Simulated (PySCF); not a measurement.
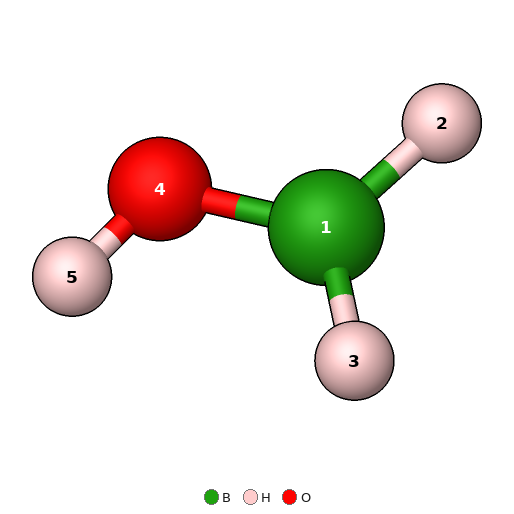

The atoms are numbered. The computed structure is the end point of a PBE0-D4/def2-TZVP optimisation. No frequency run is at hand to confirm it as a minimum.

List the bonds and their lengths.

| bond | length (Å) |
| --- | --- |
| B1–H2 | 1.196 |
| B1–H3 | 1.202 |
| B1–O4 | 1.348 |
| O4–H5 | 0.961 |

Run time: the PBE0-D4/def2-TZVP relaxation behind this (5 atoms in its input) needed 7.8 s on 4 threads of AMD EPYC. The host was shared, so the time is rough.
